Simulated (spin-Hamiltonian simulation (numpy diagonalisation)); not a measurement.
# Zero-field µSR signal of a muon near ¹⁹F

Without an applied field, a muon's spin precesses in the fields of nearby nuclear moments. The curve is computed for a muon at rest with two ¹⁹F nuclei 1.15 Å away that it sees at an angle of 115°, averaged over a powder.

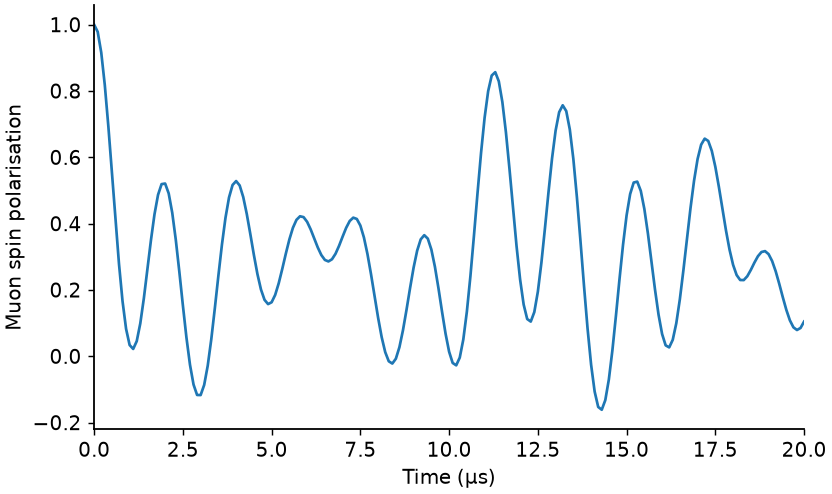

The polarisation first falls to 0.02 at 1.1 µs. Several frequencies overlap in the signal; the strongest parts are near 0.53 and 0.45 MHz. They scale with the dipolar frequency (μ₀/4π) h γ_μ γ_n / r³, 0.234 MHz for the ¹⁹F nuclei, and so with 1/r³: the signal measures the distance to them. For this arrangement of nuclei a share of 0.30 doesn't oscillate.
